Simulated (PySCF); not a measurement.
GePH$_{3}$F (charge −1): NMR shielding calculation

GePH$_{3}$F, charge −1, computed with GIAO PBE0/pcSseg-2 NMR shielding, non-relativistic, gas phase (PySCF 2.14.0).

The geometry comes from this level: GFN2-xTB, coordinate held. Figures and captions count atoms from 1; the log counts them from 0 in places.

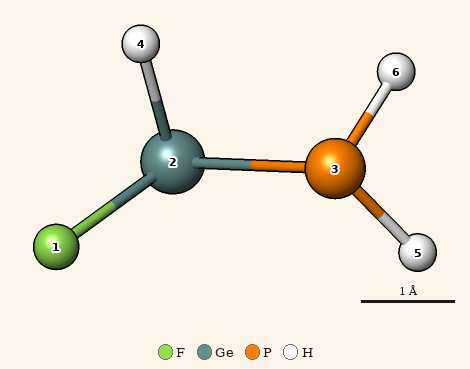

**Figure 1.** The structure as given in the input (ball-and-stick view, seen on its broad side; atoms are numbered from 1 in the order of the input). Sticks mark near contacts. Bond lengths as drawn: F–Ge 1.95 Å, Ge–H 1.67 Å, Ge–P 2.42 Å and H–P 1.38 to 1.39 Å.

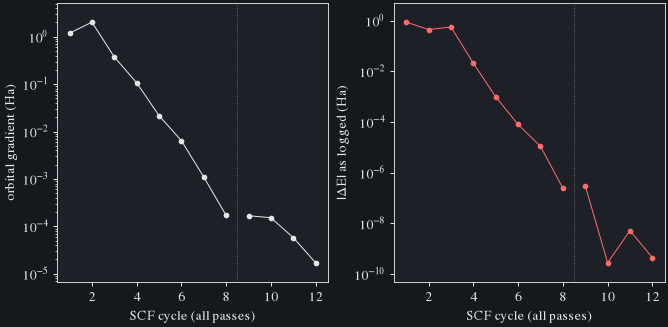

**Figure 2.** Convergence of the self-consistent field: orbital gradient and size of the energy change against the SCF cycle. The dotted line marks the change from a coarse to the final integration grid. The first 8 cycles use a coarse grid, the final grid takes over at cycle 9, and the field converges after 12 cycles in all.

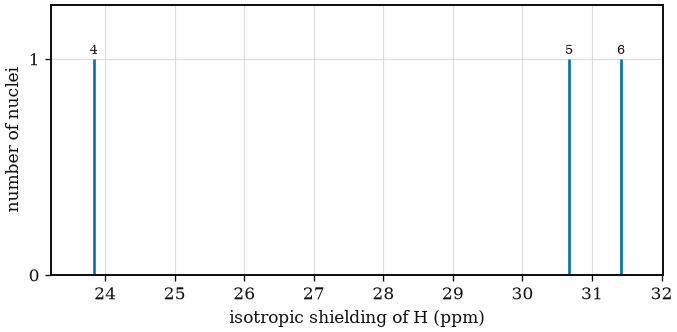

**Figure 3.** Isotropic shieldings of the hydrogen nuclei in this fixed geometry, labelled by atom number; shielding grows to the right, so chemical shift grows to the left. The least shielded is H4 (23.8 ppm), the most shielded H6 (31.4 ppm).

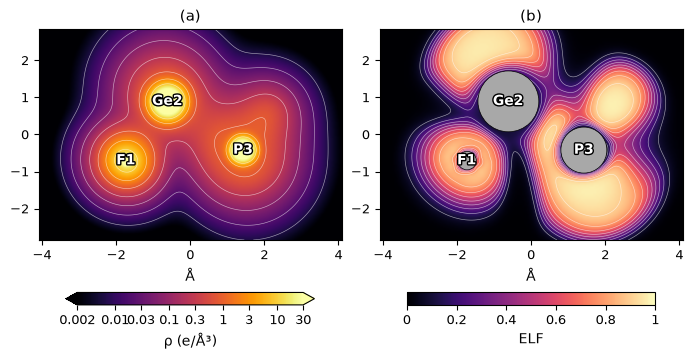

**Figure 4.** (a) electron density; (b) electron localisation function on the plane of atoms F1, Ge2 and P3. Grey discs, where drawn, cover atomic cores. The section cuts through F, Ge and P sites. Ge–F (1.95 Å): ρ is about 0.61 e/Å³ halfway; the ELF peaks at about 0.80 in the valence shell of F, 0.5 Å from its nucleus, and is about 0.25 at the midpoint.

These pictures come from the run below.

## The input
```
{"job": {"kind": "nmr", "xc": "PBE0", "basis": "pcSseg-2", "every": 1, "pop": false}, "charge": -1, "multiplicity": 1}
F      1.909663     0.225044    -1.335859
Ge     1.117072    -0.692152     0.189700
P     -1.044488     0.329844    -0.206918
H      1.241763     0.831918     0.862149
H     -1.791869    -0.766523    -0.626815
H     -1.412677     0.079551     1.103783
```

The first line tells a small driver script what to run in PySCF; the rest is the geometry in Å.

Run as:
```bash
OMP_NUM_THREADS=1 python <driver script> task.json out
```

## The program's output
```
coarse grid: 26544 points
cycle   1  E = -2519.5432115080  dE = -8.732e-01  |g| = 1.189e+00  |ddm| = 1.759e+00
cycle   2  E = -2519.0966131144  dE =  4.466e-01  |g| = 2.027e+00  |ddm| = 1.454e+00
cycle   3  E = -2519.6600736053  dE = -5.635e-01  |g| = 3.739e-01  |ddm| = 1.094e+00
cycle   4  E = -2519.6810337271  dE = -2.096e-02  |g| = 1.067e-01  |ddm| = 2.068e-01
cycle   5  E = -2519.6820169766  dE = -9.832e-04  |g| = 2.168e-02  |ddm| = 6.452e-02
cycle   6  E = -2519.6820973511  dE = -8.037e-05  |g| = 6.398e-03  |ddm| = 2.831e-02
cycle   7  E = -2519.6821083539  dE = -1.100e-05  |g| = 1.095e-03  |ddm| = 7.575e-03
cycle   8  E = -2519.6821086017  dE = -2.478e-07  |g| = 1.702e-04  |ddm| = 1.088e-03
final grid: 52688 points
cycle   9  E = -2519.6820289843  dE = -3.061e-07  |g| = 1.674e-04  |ddm| = 1.199e-03
cycle  10  E = -2519.6820289846  dE = -2.815e-10  |g| = 1.521e-04  |ddm| = 2.842e-04
cycle  11  E = -2519.6820289898  dE = -5.220e-09  |g| = 5.772e-05  |ddm| = 1.529e-04
cycle  12  E = -2519.6820289903  dE = -4.520e-10  |g| = 1.705e-05  |ddm| = 3.115e-05
converged SCF energy = -2519.6820289903

GIAO shielding tensors (ppm)
atom      isotropic    diamagn.    paramagn.     s11        s22        s33       span
  0 F      435.618     474.766     -39.149    347.218    435.516    524.119    176.900
  1 Ge    1274.970    2755.068   -1480.098    789.049   1268.790   1767.070    978.020
  2 P      533.339     965.842    -432.503    402.611    575.295    622.113    219.502
  3 H       23.832      28.573      -4.741     20.150     23.289     28.058      7.907
  4 H       30.668      30.947      -0.278     26.712     28.038     37.255     10.544
  5 H       31.415      30.956       0.459     27.568     29.464     37.214      9.646
```

## Key numbers

```csv
quantity,value
outcome,converged
total energy,−2519.682029 hartree
HOMO,−1.13 eV
LUMO,4.37 eV
"isotropic shielding, F",435.6 ppm
"isotropic shielding, Ge",1275.0 ppm
"isotropic shielding, P",533.3 ppm
"isotropic shielding, H",23.8 to 31.4 ppm
hardware,"1 CPU thread, shared host"
wall time,7.1 s
peak memory,0.68 GiB
```

## Notes

Spin–orbit coupling is left out, which matters for the heavy atoms.

Hardware used: one thread of AMD EPYC 9R45. The machine was shared with other jobs.
